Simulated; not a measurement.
Given this structure, the input geometry of an electronic-structure calculation (not necessarily at equilibrium); the starting structure was generated, so it need not be a known form of this composition, written in its standard cell:

Space group Im-3m (No. 229). a = 3.574 Å, b = 3.574 Å, c = 3.574 Å, α = 90.00°, β = 90.00°, γ = 90.00°
| atom | site | symmetry | x | y | z |
| --- | --- | --- | --- | --- | --- |
| Zr | 2a | m-3m | 0.0000 | 0.0000 | 0.0000 |

Predict the [111] zone-axis pattern (80 kV, kinematic, B = 1 Å²).

Answer. The spots form a hexagonal net with both shortest vectors at d = 2.53 Å, 60.0° apart. They are -1 1 0 and -1 0 1. The pattern has symmetry 6mm. No reflection of this zone is absent.

Strongest reflections with d > 0.80 Å, one of each family (|F|² from tabulated Gaussian fits of the electron scattering factors, times a small damping for the curvature of the Ewald sphere):

```json
{"hkl": "1 0 -1", "d (Å)": "2.527", "I (strongest = 100)": "100"}
{"hkl": "2 -1 -1", "d (Å)": "1.459", "I (strongest = 100)": "27"}
{"hkl": "2 0 -2", "d (Å)": "1.264", "I (strongest = 100)": "18"}
{"hkl": "3 -1 -2", "d (Å)": "0.955", "I (strongest = 100)": "6"}
{"hkl": "3 0 -3", "d (Å)": "0.842", "I (strongest = 100)": "4"}
```

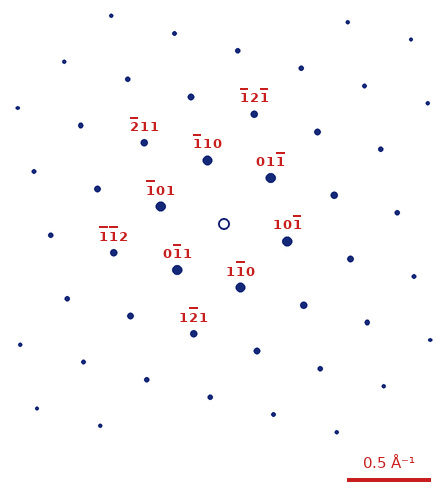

Calculated pattern, seen from the source side with [111] pointing towards the source.

Timing: the PBE single point behind this took 9.8 s of wall time on 2 threads (processor not recorded). The program was a development build.
